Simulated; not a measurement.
## Single-point calculation of NdBr$_{3}$

The run: single-point calculation of NdBr$_{3}$ (4 atoms in the cell). Method and program: DFT PBE, scalar-relativistic, plane waves, PAW; 4f electrons in the core of a trivalent norm-conserving potential, no spin polarisation.

The structure was made by a generator, so it may or may not be a known phase. Figures and captions count atoms from 1; the log counts them from 0 in places.

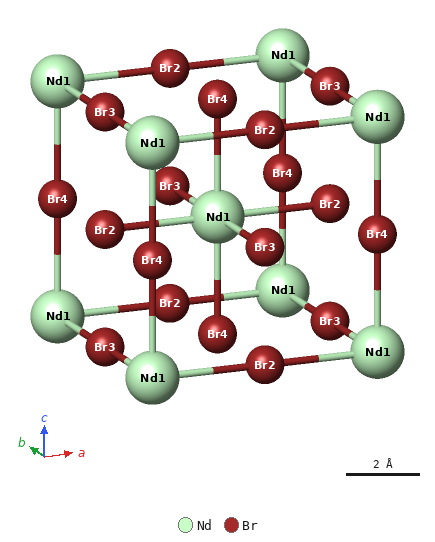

The input geometry (ball-and-stick view of the cell 2 times as large as that of the calculation, set on its symmetry axes, seen slightly off an axis; atoms are numbered from 1 in the order of the input). An atom can appear more than once, as a periodic image.

Input:
```yaml
crystal:
  lattice:
    - [-3.3485973, 3.3485973, 3.3485973]
    - [3.3485973, -3.3485973, 3.3485973]
    - [3.3485973, 3.3485973, -3.3485973]
  atoms:
    - { symbol: Nd, position: [0.0, 0.0, 0.0] }
    - { symbol: Br, position: [0.0, 0.5, 0.5] }
    - { symbol: Br, position: [0.5, 0.0, 0.5] }
    - { symbol: Br, position: [0.5, 0.5, 0.0] }
basis:
  ecutwfc: 660
kpoints:
  mp_grid: { grid: [4, 4, 4] }
hamiltonian:
  xc: pbe
  pseudopotentials:
    kind: paw
    paw: { Nd: "pseudopotentials/pbe/nc/lanthanide_3plus/Nd.nc.paw" }
scf:
  occupations: { method: gaussian, width: 0.1 }
  lower_state_search: "off"
output:
  forces: true
  stress: true
  eigenvalues: true
```

Machine: 1 thread of Arm Neoverse V1, 24 GiB of memory available, shared host.

Launch command:
```bash
dft run input.yaml --threads 1 --pin off --max-ram 2560MiB --backend cpu --events-out ev --progress --plain --runs-dir out
```

Log:
```
Nd: read from a norm-conserving record beside PAW files; such a site has no one-centre terms, and under a hybrid no exact exchange with its core (scaled_semilocal), whatever hamiltonian.pseudopotentials.frozen_core_exchange says
Engine: dft, aarch64-unknown-linux-gnu
Pseudopotentials: kind: paw
Pseudopotential: Nd, nc, valence charge 11, recommended cutoff 653.07327 eV (normal), [file]
Pseudopotential: Br, paw, valence charge 7, recommended cutoff 420 eV (normal), Br.paw
Functional definition: PBE
  parameter kappa = 0.804
  parameter beta = 0.06672455060314922
  exchange = pbe_x(kappa = kappa, mu = beta*pi^2/3)
  correlation = pbe_c(beta = beta)
Crystal: 4 atoms, lattice volume = 150.193 Å³
Basis set: ecut = 660 eV, 5775 PW (Γ), exchange–correlation on 100×100×100 points (8 copies of the dense FFT grid, shifted against one another)
Bands: 20, of which v1, the nominal top of the filled ones, is band 16 counted from 1 (15 counted from 0)
Symmetry: 48 space group operations
Space group: Im-3m (ITA 229), of the structure as read, at distance tolerance 5.3e-5 Å
k-points: 8 of 64
Non-local potential: Nd, projectors of the file, l = 0: 2, l = 1: 2, l = 2: 2, l = 3: 1
Non-local potential: Br, projectors of the file, l = 0: 2, l = 1: 2, l = 2: 2
PAW form: soft (Blöchl's): semilocal exchange-correlation on the pseudo side does not see the compensation charge
PAW one-centre angular grid: Br, 110 points (default); XC on 64 Gauss nodes
Initial density: superposition of atomic densities (chi_scale 0.1, normalization cell, long waves kept (reshape's long-wave potential 0.00 eV rms))
Initial wavefunctions: pseudopotential atomic-orbital guess
Functional: x = pbe(κ = 0.804, μ = 0.2195149727645171), c = pbe(β = 0.06672455060314922)
SCF iter   1: F=—  HF=-9393.597523 eV  |F-HF|=—  |Δ(HF+E_count)|=         —  Δρ=2.49e-2  dr2=2.09e0  ethr=3.10e-3  ⟨swp⟩=6.6  Hψ=736  notcnv=0
preconditioner: auto → Kerker (q_TF=auto, 2.109 Å⁻¹)  [metal: Δε(μ)=0.042 eV  Ē_g=5.832 eV  σ=0.100 eV  W_gap=0.24  n_scr=18 (ndim 8)  ℏωp=14.8 eV  f_vac=0.000  D(μ)=2.01/eV (n_scr^D=12)]
SCF iter   2: F=—  HF=-9393.347128 eV  |F-HF|=—  |Δ(HF+E_count)|=   2.50e-1  Δρ=1.02e-2  dr2=2.05e-1  ethr=3.10e-3  ⟨swp⟩=3.0  Hψ=271  notcnv=0
preconditioner: auto → Resta (q_TF=auto, 2.109 Å⁻¹)  ε∞=6.3  [insulator: Δε(μ)=0.543 eV  Ē_g=6.442 eV  σ=0.100 eV  W_gap=1.00  n_scr=18 (ndim 8)  ℏωp=14.8 eV  f_vac=0.000  D(μ)=0.00/eV (n_scr^D=0)  ε∞_Penn≈6.3]
SCF iter   3: F=—  HF=-9393.331540 eV  |F-HF|=—  |Δ(HF+E_count)|=   1.56e-2  Δρ=5.79e-3  dr2=7.35e-2  ethr=6.40e-4  ⟨swp⟩=1.9  Hψ=171  notcnv=0
SCF iter   4: F=—  HF=-9393.349289 eV  |F-HF|=—  |Δ(HF+E_count)|=   1.77e-2  Δρ=1.27e-3  dr2=2.58e-3  ethr=2.30e-4  ⟨swp⟩=2.0  Hψ=320  notcnv=0
SCF iter   5: F=—  HF=-9393.353928 eV  |F-HF|=—  |Δ(HF+E_count)|=   4.64e-3  Δρ=6.02e-4  dr2=7.42e-4  ethr=8.05e-6  ⟨swp⟩=2.0  Hψ=288  notcnv=0
SCF iter   6: F=—  HF=-9393.353759 eV  |F-HF|=—  |Δ(HF+E_count)|=   1.69e-4  Δρ=1.36e-4  dr2=4.48e-5  ethr=2.32e-6  ⟨swp⟩=2.4  Hψ=273  notcnv=0
SCF iter   7: F=—  HF=-9393.353772 eV  |F-HF|=—  |Δ(HF+E_count)|=   1.25e-5  Δρ=2.79e-5  dr2=2.12e-6  ethr=1.40e-7  ⟨swp⟩=2.0  Hψ=279  notcnv=0
SCF iter   8: F=—  HF=-9393.353775 eV  |F-HF|=—  |Δ(HF+E_count)|=   3.18e-6  Δρ=1.05e-5  dr2=5.48e-7  ethr=6.61e-9  ⟨swp⟩=2.6  Hψ=298  notcnv=0
SCF iter   9: F=-9393.353775 eV  HF=-9393.353775 eV  |F-HF|=4.18e-8  |Δ(HF+E_count)|=   1.44e-9  Δρ=2.97e-6  dr2=5.55e-8  ethr=3.13e-10  ⟨swp⟩=4.0  Hψ=744  notcnv=0
SCF 1 converged in 9 iterations: F = -9393.353775 eV  dr2 = 5.55e-8
  greatest PAW one-centre occupation: 0.917 electrons in one spin orbital (limit 2), on the Br atom at site 3 (counted from 0), in its partial waves of l = 0
```

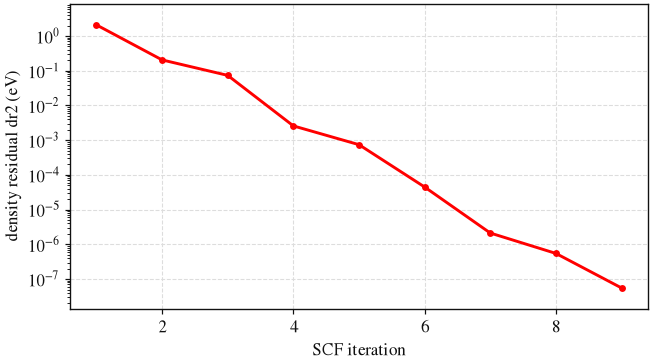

Convergence of the self-consistent field: density residual dr2 against the SCF iteration. The residual falls at every step.

```
SCF converged after 9 iterations
Free energy (F): -9393.353775 eV
Harris-Foulkes:  -9393.353775 eV  (|F-HF|=4.18e-8)
Internal energy: -9393.353770 eV  (E = F + TS)
E sigma→0 (E₀):  -9393.353772 eV
Entropy (-TS):   -0.000005 eV (-0.001 meV/atom)
Fermi energy:    4.475751 eV
--- Per-component energies (eV) ---
  E_band       = -200.336643
  E_kinetic    = 629.373837
  E_local      = -1230.823229  (includes V_loc(G=0)·N_el)
  E_nonlocal   = 262.524139
  E_hartree    = 328.895817
  E_xc         = -1043.229992
  E_vxc        = -484.100791  (∫ρ·V_xc dr)
  E_paw        = -6740.176520  (= ΣΔE_a)
  E_vpaw       = -35.101258  (= ΣTr[D̂ρ^β])
  E_aug_tail   = -0.000000  (compensation charges beyond the density's cutoff)
  E_ewald      = -1599.917820
  E_smearing   = -0.000005  (= −TS)
  E_closure    = 0.000000  (closes the sum)
  Σ components = -9393.353775   (vs F -9393.353775, Δ=0.00e0)
--- Forces (eV/Å), atoms counted from 1 ---
  atom   1  Nd    -0.00000000     0.00000000     0.00000000
  atom   2  Br     0.00000000    -0.00000000    -0.00000000
  atom   3  Br     0.00000000     0.00000000    -0.00000000
  atom   4  Br     0.00000000    -0.00000000     0.00000000
  max |Σ_I F_I| component: 3.72e-30 eV/Å
--- Stress (GPa, compression-positive) ---
       -3.817886       0.000000       0.000000
        0.000000      -3.817886       0.000000
       -0.000000       0.000000      -3.817886
  P = ⅓ Tr σ = -3.8179 GPa (-38.179 kbar)
--- Band table (eV; the first three rows and the last of 8) ---
  k-point 0: bands = ["-36.4606", "-17.3041", "-17.3041", "-17.3041", "-10.3210", "-9.5162", "-9.5162", "1.0316", "1.0316", "1.0316", "1.5124", "1.5124", "1.5124", "4.1727", "4.1727", "4.1727", "4.7397", "4.7397", "4.7397", "5.2464"]
  k-point 1: bands = ["-36.4605", "-17.3077", "-17.3058", "-17.3046", "-10.2042", "-9.6210", "-9.5094", "0.9133", "0.9138", "1.1612", "1.3061", "1.4307", "1.4748", "3.3915", "3.6112", "4.1014", "5.0490", "5.1075", "5.2467", "5.3410"]
  k-point 2: bands = ["-36.4605", "-17.3113", "-17.3075", "-17.3051", "-10.0030", "-9.8099", "-9.5025", "0.4870", "0.8080", "0.8990", "1.4416", "2.0768", "2.2158", "2.3425", "2.5341", "4.0498", "5.3612", "5.4018", "5.5168", "5.7626"]
  k-point 7: bands = ["-36.4605", "-17.3062", "-17.3062", "-17.3062", "-10.0143", "-10.0143", "-9.3124", "0.4666", "0.4666", "0.4666", "1.9186", "1.9186", "1.9186", "4.2095", "4.2095", "4.2095", "5.2269", "5.2269", "5.2269", "5.2733"]
```

Summary:

| quantity | value |
| --- | --- |
| outcome | converged |
| space group (tolerance 0.01 Å) | Im-3m (229) |
| electrons treated | 32 |
| free energy | −9393.3538 eV |
| Fermi energy | 4.476 eV |
| gap on the k-point mesh | 0.53 eV |
| pressure | −3.82 GPa |
| largest force (length of the vector) | under 0.001 eV/Å |
| wall time | 2.9 s |
| peak memory | 0.39 GiB |
